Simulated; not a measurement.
Geometry relaxation, with input and output: BN (part 1 of 2)

- system: BN (F-43m, 2 atoms in the cell)
- method: DFT, PBE, PAW with the program's default frozen-core files, scalar-relativistic, no spin polarisation

The structure was built on a prototype by a generator; it need not be a known phase. It belongs to a series of runs on one base structure; here: bulk cell relaxed. Figures and captions count atoms from 1; the log counts them from 0 in places.

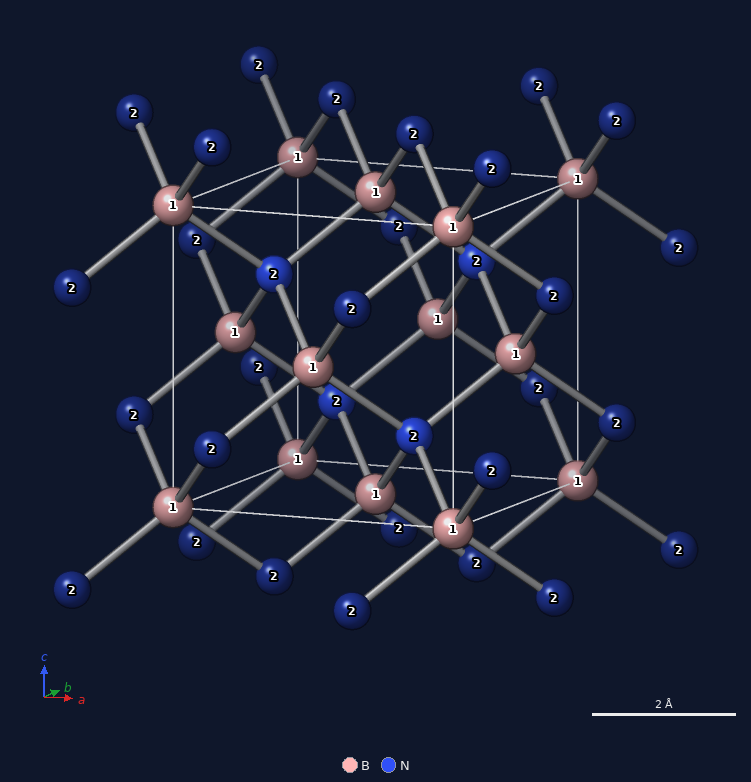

Fig. 1: The structure as given in the input (ball-and-stick view of the cell 4 times as large as that of the calculation, set on its symmetry axes, seen slightly off an axis; neighbours outside the cell are drawn fainter; atoms are numbered from 1 in the order of the input). Near neighbours in the crystal (not all of them lie inside the picture): B has 4 N at 1.87 Å; N has 4 B at 1.87 Å.

Summary:

```csv
quantity,value
outcome,converged
space group (tolerance 0.01 Å),F-43m (216)
electrons treated,8
free energy,−542.2760 eV
Fermi energy,13.312 eV
pressure,0.00 GPa
final volume,11.91 Å³
largest force (length of the vector) at the end,under 0.001 eV/Å
final cell,"a = 2.563 Å, b = 2.563 Å, c = 2.563 Å, α = 60.00°, β = 60.00°, γ = 60.00°"
hardware,"3 threads of Intel Xeon (Granite Rapids), 64 GiB of memory available, shared host"
wall time,2.9 s (CPU time 6.7 s)
peak memory,0.32 GiB
```

Input:
```yaml
crystal:
  lattice:
    - [0.0, 2.15443469, 2.15443469]
    - [2.15443469, 0.0, 2.15443469]
    - [2.15443469, 2.15443469, 0.0]
  atoms:
    - { symbol: B, position: [0.0, 0.0, 0.0] }
    - { symbol: "N", position: [0.25, 0.25, 0.25] }
kpoints:
  mp_grid: { grid: [13, 13, 13] }
scf:
  occupations: { method: fermi_dirac, width: 0.02 }
hamiltonian:
  xc: pbe
  pseudopotentials: { kind: paw }
output:
  forces: true
  stress: true
relax:
  f_tol: 0.005
  max_steps: 40
  cell: {}
```

Launched with:
```bash
dft run input.yaml --threads 3 --pin off --max-ram 8192MiB --backend cpu --events-out ev --progress --plain --runs-dir out
```

Log:
```
Engine: dft, x86_64-unknown-linux-gnu
Pseudopotentials: kind: paw
Pseudopotential: B, paw, valence charge 3, recommended cutoff 420 eV (normal), B.paw
Pseudopotential: N, paw, valence charge 5, recommended cutoff 420 eV (normal), N.paw
Functional definition: PBE
  parameter kappa = 0.804
  parameter beta = 0.06672455060314922
  exchange = pbe_x(kappa = kappa, mu = beta*pi^2/3)
  correlation = pbe_c(beta = beta)
Crystal: 2 atoms, lattice volume = 20.000 Å³
Basis set: ecut = 420 eV, 387 PW (Γ), exchange–correlation on 48×48×48 points (8 copies of the dense FFT grid, shifted against one another)
Bands: 8, of which v1, the nominal top of the filled ones, is band 4 counted from 1 (3 counted from 0)
Symmetry: 24 space group operations
Space group: F-43m (ITA 216), of the structure as read, at distance tolerance 2.7e-5 Å
k-points: 84 of 2197 (time reversal used)
Non-local potential: B, projectors of the file, l = 0: 2, l = 1: 2, l = 2: 1
Non-local potential: N, projectors of the file, l = 0: 2, l = 1: 2, l = 2: 1
PAW form: soft (Blöchl's): semilocal exchange-correlation on the pseudo side does not see the compensation charge
PAW one-centre angular grid: B, 110 points (default); XC on 64 Gauss nodes
PAW one-centre angular grid: N, 110 points (default); XC on 64 Gauss nodes
Initial density: superposition of atomic densities (neutral atoms: chi_scale 0, normalization atom), corrected by the library's trained network
Initial wavefunctions: pseudopotential atomic-orbital guess
Functional: x = pbe(κ = 0.804, μ = 0.2195149727645171), c = pbe(β = 0.06672455060314922)
SCF iter   1: F=—  HF=-539.547597 eV  |F-HF|=—  |Δ(HF+E_count)|=         —  Δρ=1.55e-3  dr2=1.27e-4  ethr=1.77e-3  ⟨swp⟩=4.6  Hψ=4260  notcnv=0
preconditioner: auto → none  [insulator: Δε(μ)=3.124 eV  Ē_g=13.507 eV  σ=0.020 eV  W_gap=1.00  n_scr=0 (ndim 8)  ℏωp=23.5 eV  f_vac=0.000  D(μ)=0.00/eV (n_scr^D=0)  ε∞_Penn≈4.0]
SCF iter   2: F=—  HF=-539.547315 eV  |F-HF|=—  |Δ(HF+E_count)|=   2.82e-4  Δρ=7.80e-4  dr2=2.69e-5  ethr=1.59e-6  ⟨swp⟩=2.0  Hψ=1677  notcnv=0
SCF iter   3: F=—  HF=-539.547433 eV  |F-HF|=—  |Δ(HF+E_count)|=   1.18e-4  Δρ=7.93e-5  dr2=5.83e-7  ethr=3.37e-7  ⟨swp⟩=2.1  Hψ=967  notcnv=0
iter 4 did not close the SCF: its close was put off for the readings that it lacked (scf_convergence_deferred on its scf_iter line)
SCF iter   4: F=-539.547435 eV  HF=-539.547435 eV  |F-HF|=2.34e-8  |Δ(HF+E_count)|=   1.15e-6  Δρ=2.02e-5  dr2=6.36e-8  ethr=7.28e-9  ⟨swp⟩=2.5  Hψ=1031  notcnv=0
iter 5 did not close the SCF: its close was put off for the readings that it lacked (scf_convergence_deferred on its scf_iter line)
SCF iter   5: F=-539.547435 eV  HF=-539.547435 eV  |F-HF|=7.80e-10  |Δ(HF+E_count)|=   3.12e-8  Δρ=4.54e-6  dr2=2.91e-9  ethr=7.95e-10  ⟨swp⟩=2.6  Hψ=1042  notcnv=0
SCF iter   6: F=-539.547435 eV  HF=-539.547435 eV  |F-HF|=3.42e-11  |Δ(HF+E_count)|=  4.22e-10  Δρ=9.26e-7  dr2=1.11e-10  ethr=3.64e-11  ⟨swp⟩=1.9  Hψ=1850  notcnv=0
SCF 1 converged in 6 iterations: F = -539.547435 eV  dr2 = 1.11e-10
  greatest PAW one-centre occupation: 0.774 electrons in one spin orbital (limit 2), on the N atom at site 1 (counted from 0), in its partial waves of l = 0
relax step   1: F+E_penalty+E_count = -539.54743458 eV  Δ(F+E_penalty+E_count) = +0.000e0 eV  max|allowed force component| = 5.274e-16 eV/Å  Δτ_max = 0.0000 Å  P = -70.365 GPa  Ω = 20.000 Å³  (6 SCF iters, dr2 threshold 1.00e-7 eV, accepted)
Crystal: 2 atoms, lattice volume = 17.215 Å³
Basis set: ecut = 420 eV, 331 PW (Γ), exchange–correlation on 48×48×48 points (8 copies of the dense FFT grid, shifted against one another)
Initial density: handed on by an earlier stage of this run
Initial wavefunctions: those handed on with the density
iter 1 solved again at ethr=7.99e-4 eV; its pass at ethr=3.10e-3 eV (dr2=6.39e-2 eV) is discarded
SCF iter   1: F=—  HF=-540.783529 eV  |F-HF|=—  |Δ(HF+E_count)|=         —  Δρ=1.90e-2  dr2=6.40e-2  ethr=7.99e-4  ⟨swp⟩=1.0  Hψ=5290  notcnv=0
preconditioner: auto → none  [insulator: Δε(μ)=4.158 eV  Ē_g=15.160 eV  σ=0.020 eV  W_gap=1.00  n_scr=0 (ndim 8)  ℏωp=25.3 eV  f_vac=0.000  D(μ)=0.00/eV (n_scr^D=0)  ε∞_Penn≈3.8]
SCF iter   2: F=—  HF=-540.768995 eV  |F-HF|=—  |Δ(HF+E_count)|=   1.45e-2  Δρ=7.55e-3  dr2=1.07e-2  ethr=7.99e-4  ⟨swp⟩=2.0  Hψ=993  notcnv=0
SCF iter   3: F=—  HF=-540.767115 eV  |F-HF|=—  |Δ(HF+E_count)|=   1.88e-3  Δρ=8.49e-4  dr2=8.62e-5  ethr=1.33e-4  ⟨swp⟩=3.0  Hψ=1344  notcnv=0
SCF iter   4: F=—  HF=-540.767163 eV  |F-HF|=—  |Δ(HF+E_count)|=   4.77e-5  Δρ=7.05e-5  dr2=3.12e-7  ethr=1.08e-6  ⟨swp⟩=2.2  Hψ=1024  notcnv=0
iter 5 did not close the SCF: its close was put off for the readings that it lacked (scf_convergence_deferred on its scf_iter line)
SCF iter   5: F=-540.767164 eV  HF=-540.767164 eV  |F-HF|=1.13e-8  |Δ(HF+E_count)|=   6.46e-7  Δρ=7.77e-6  dr2=4.23e-9  ethr=3.90e-9  ⟨swp⟩=2.2  Hψ=960  notcnv=0
SCF iter   6: F=-540.767164 eV  HF=-540.767164 eV  |F-HF|=6.59e-12  |Δ(HF+E_count)|=   1.30e-8  Δρ=4.47e-7  dr2=2.12e-11  ethr=5.29e-11  ⟨swp⟩=1.1  Hψ=2025  notcnv=0
SCF 2 converged in 6 iterations: F = -540.767164 eV  dr2 = 2.12e-11
  greatest PAW one-centre occupation: 0.771 electrons in one spin orbital (limit 2), on the N atom at site 1 (counted from 0), in its partial waves of l = 0
relax step   2: F+E_penalty+E_count = -540.76716377 eV  Δ(F+E_penalty+E_count) = -1.220e0 eV  max|allowed force component| = 1.064e-16 eV/Å  Δτ_max = 0.0000 Å  P = -67.335 GPa  Ω = 17.215 Å³  energy of the carried Pulay correction = +1.015e-2 eV  (6 SCF iters, dr2 threshold 2.00e-7 eV, accepted)
Crystal: 2 atoms, lattice volume = 14.702 Å³
Basis set: ecut = 420 eV, 283 PW (Γ), exchange–correlation on 48×48×48 points (8 copies of the dense FFT grid, shifted against one another)
iter 1 solved again at ethr=1.10e-3 eV; its pass at ethr=3.10e-3 eV (dr2=8.77e-2 eV) is discarded
SCF iter   1: F=—  HF=-541.763187 eV  |F-HF|=—  |Δ(HF+E_count)|=         —  Δρ=2.50e-2  dr2=8.79e-2  ethr=1.10e-3  ⟨swp⟩=1.0  Hψ=5308  notcnv=0
preconditioner: auto → none  [insulator: Δε(μ)=4.448 eV  Ē_g=17.075 eV  σ=0.020 eV  W_gap=1.00  n_scr=0 (ndim 8)  ℏωp=27.4 eV  f_vac=0.000  D(μ)=0.00/eV (n_scr^D=0)  ε∞_Penn≈3.6]
SCF iter   2: F=—  HF=-541.740613 eV  |F-HF|=—  |Δ(HF+E_count)|=   2.26e-2  Δρ=9.54e-3  dr2=1.34e-2  ethr=1.10e-3  ⟨swp⟩=2.5  Hψ=1106  notcnv=0
SCF iter   3: F=—  HF=-541.737850 eV  |F-HF|=—  |Δ(HF+E_count)|=   2.76e-3  Δρ=1.15e-3  dr2=1.22e-4  ethr=1.68e-4  ⟨swp⟩=3.0  Hψ=1344  notcnv=0
SCF iter   4: F=—  HF=-541.737915 eV  |F-HF|=—  |Δ(HF+E_count)|=   6.51e-5  Δρ=1.07e-4  dr2=5.82e-7  ethr=1.53e-6  ⟨swp⟩=2.0  Hψ=1008  notcnv=0
iter 5 did not close the SCF: its close was put off for the readings that it lacked (scf_convergence_deferred on its scf_iter line)
SCF iter   5: F=-541.737916 eV  HF=-541.737916 eV  |F-HF|=1.07e-8  |Δ(HF+E_count)|=   9.28e-7  Δρ=8.33e-6  dr2=5.27e-9  ethr=7.27e-9  ⟨swp⟩=2.2  Hψ=954  notcnv=0
SCF iter   6: F=-541.737916 eV  HF=-541.737916 eV  |F-HF|=9.09e-13  |Δ(HF+E_count)|=   1.30e-8  Δρ=7.84e-7  dr2=4.65e-11  ethr=6.58e-11  ⟨swp⟩=1.2  Hψ=2031  notcnv=0
SCF 3 converged in 6 iterations: F = -541.737916 eV  dr2 = 4.65e-11
  greatest PAW one-centre occupation: 0.773 electrons in one spin orbital (limit 2), on the N atom at site 1 (counted from 0), in its partial waves of l = 0
relax step   3: F+E_penalty+E_count = -541.73791622 eV  Δ(F+E_penalty+E_count) = -9.708e-1 eV  max|allowed force component| = 2.394e-16 eV/Å  Δτ_max = 0.0000 Å  P = -52.090 GPa  Ω = 14.702 Å³  energy of the carried Pulay correction = +2.071e-2 eV  (6 SCF iters, dr2 threshold 2.00e-7 eV, accepted)
Crystal: 2 atoms, lattice volume = 12.439 Å³
Basis set: ecut = 420 eV, 259 PW (Γ), exchange–correlation on 48×48×48 points (8 copies of the dense FFT grid, shifted against one another)
iter 1 solved again at ethr=1.55e-3 eV; its pass at ethr=3.10e-3 eV (dr2=1.24e-1 eV) is discarded
SCF iter   1: F=—  HF=-542.295778 eV  |F-HF|=—  |Δ(HF+E_count)|=         —  Δρ=3.36e-2  dr2=1.24e-1  ethr=1.55e-3  ⟨swp⟩=1.0  Hψ=5538  notcnv=0
preconditioner: auto → none  [insulator: Δε(μ)=4.739 eV  Ē_g=19.320 eV  σ=0.020 eV  W_gap=1.00  n_scr=0 (ndim 8)  ℏωp=29.8 eV  f_vac=0.000  D(μ)=0.00/eV (n_scr^D=0)  ε∞_Penn≈3.4]
SCF iter   2: F=—  HF=-542.260674 eV  |F-HF|=—  |Δ(HF+E_count)|=   3.51e-2  Δρ=1.32e-2  dr2=1.64e-2  ethr=1.55e-3  ⟨swp⟩=2.6  Hψ=1287  notcnv=0
SCF iter   3: F=—  HF=-542.257247 eV  |F-HF|=—  |Δ(HF+E_count)|=   3.43e-3  Δρ=4.61e-3  dr2=2.42e-3  ethr=2.05e-4  ⟨swp⟩=3.0  Hψ=1258  notcnv=0
SCF iter   4: F=—  HF=-542.256976 eV  |F-HF|=—  |Δ(HF+E_count)|=   2.71e-4  Δρ=7.35e-4  dr2=2.50e-5  ethr=3.03e-5  ⟨swp⟩=3.0  Hψ=1342  notcnv=0
SCF iter   5: F=—  HF=-542.256996 eV  |F-HF|=—  |Δ(HF+E_count)|=   2.04e-5  Δρ=3.64e-5  dr2=8.87e-8  ethr=2.50e-9  ⟨swp⟩=3.4  Hψ=2707  notcnv=0
SCF iter   6: F=-542.256996 eV  HF=-542.256996 eV  |F-HF|=1.43e-9  |Δ(HF+E_count)|=   1.03e-8  Δρ=3.66e-6  dr2=5.06e-10  ethr=1.11e-9  ⟨swp⟩=2.2  Hψ=2325  notcnv=0
SCF 4 converged in 6 iterations: F = -542.256996 eV  dr2 = 5.06e-10
  greatest PAW one-centre occupation: 0.782 electrons in one spin orbital (limit 2), on the N atom at site 1 (counted from 0), in its partial waves of l = 0
relax step   4: F+E_penalty+E_count = -542.25699649 eV  Δ(F+E_penalty+E_count) = -5.191e-1 eV  max|allowed force component| = 2.591e-16 eV/Å  Δτ_max = 0.0000 Å  P = -14.219 GPa  Ω = 12.439 Å³  energy of the carried Pulay correction = +3.162e-2 eV  (6 SCF iters, dr2 threshold 2.00e-7 eV, accepted)
Crystal: 2 atoms, lattice volume = 11.932 Å³
iter 1 solved again at ethr=1.21e-4 eV; its pass at ethr=3.10e-3 eV (dr2=9.65e-3 eV) is discarded
SCF iter   1: F=—  HF=-542.285759 eV  |F-HF|=—  |Δ(HF+E_count)|=         —  Δρ=9.75e-3  dr2=9.83e-3  ethr=1.21e-4  ⟨swp⟩=1.0  Hψ=5388  notcnv=0
preconditioner: auto → none  [insulator: Δε(μ)=4.603 eV  Ē_g=19.877 eV  σ=0.020 eV  W_gap=1.00  n_scr=0 (ndim 8)  ℏωp=30.4 eV  f_vac=0.000  D(μ)=0.00/eV (n_scr^D=0)  ε∞_Penn≈3.3]
SCF iter   2: F=—  HF=-542.283119 eV  |F-HF|=—  |Δ(HF+E_count)|=   2.64e-3  Δρ=3.69e-3  dr2=1.21e-3  ethr=1.21e-4  ⟨swp⟩=2.6  Hψ=1291  notcnv=0
SCF iter   3: F=—  HF=-542.282884 eV  |F-HF|=—  |Δ(HF+E_count)|=   2.35e-4  Δρ=1.29e-3  dr2=1.74e-4  ethr=1.52e-5  ⟨swp⟩=3.0  Hψ=1245  notcnv=0
SCF iter   4: F=—  HF=-542.282871 eV  |F-HF|=—  |Δ(HF+E_count)|=   1.29e-5  Δρ=1.98e-4  dr2=1.65e-6  ethr=2.18e-6  ⟨swp⟩=2.0  Hψ=1008  notcnv=0
SCF iter   5: F=-542.282873 eV  HF=-542.282873 eV  |F-HF|=2.56e-9  |Δ(HF+E_count)|=   1.57e-6  Δρ=6.45e-6  dr2=1.97e-9  ethr=2.50e-9  ⟨swp⟩=4.2  Hψ=2037  notcnv=0
SCF 5 converged in 5 iterations: F = -542.282873 eV  dr2 = 1.97e-9
  greatest PAW one-centre occupation: 0.786 electrons in one spin orbital (limit 2), on the N atom at site 1 (counted from 0), in its partial waves of l = 0
relax step   5: F+E_penalty+E_count = -542.28287305 eV  Δ(F+E_penalty+E_count) = -2.588e-2 eV  max|allowed force component| = 3.007e-16 eV/Å  Δτ_max = 0.0000 Å  P = +0.023 GPa  Ω = 11.932 Å³  energy of the carried Pulay correction = +3.427e-2 eV  (5 SCF iters, dr2 threshold 2.00e-7 eV, accepted)
Basis set: ecut = 420 eV, 259 PW (Γ), exchange–correlation on 36×36×36 points (8 copies of the dense FFT grid, shifted against one another)
Initial wavefunctions: pseudopotential atomic-orbital guess (no wavefunctions were taken with the density)
iter 1 solved again at ethr=1.20e-7 eV; its pass at ethr=3.10e-3 eV (dr2=9.61e-6 eV) is discarded
```
